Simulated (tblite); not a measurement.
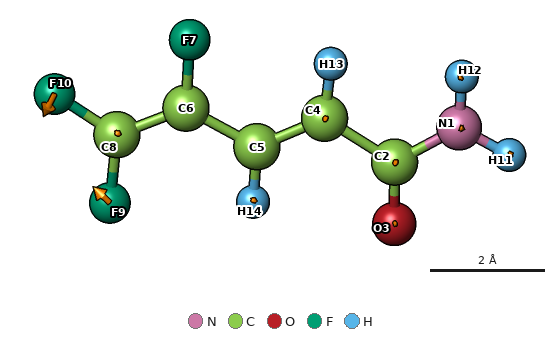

This is a relaxation of C5H4F3NO. The starting structure is drawn; orange arrows show the displacements, 5 times their true length. The two geometries are superimposed by the best rigid fit.

Style: ball-and-stick. Shown from a free direction.

These are results of GFN2-xTB geometry optimisation, gas phase in tblite, not measurements. 

Describe the change and its energy.

Answer. The energy falls by 0.155 eV in 20 geometry steps. F10 moves most after the best rigid fit: 0.10 Å. Largest moves by element: F 0.10 Å, N 0.02 Å, C 0.02 Å, H 0.02 Å, O 0.02 Å. Near-neighbour distances that change, for instance: C8–F9 1.358 → 1.323 Å, C2–O3 1.232 → 1.212 Å, C8–F10 1.339 → 1.321 Å, N1–H11 1.020 → 1.006 Å. Among the angles between lasting bonds that change: F9–C8–F10 119.7° → 111.0°, C6–C8–F10 119.9° → 125.6°, C6–C8–F9 120.4° → 123.4°.
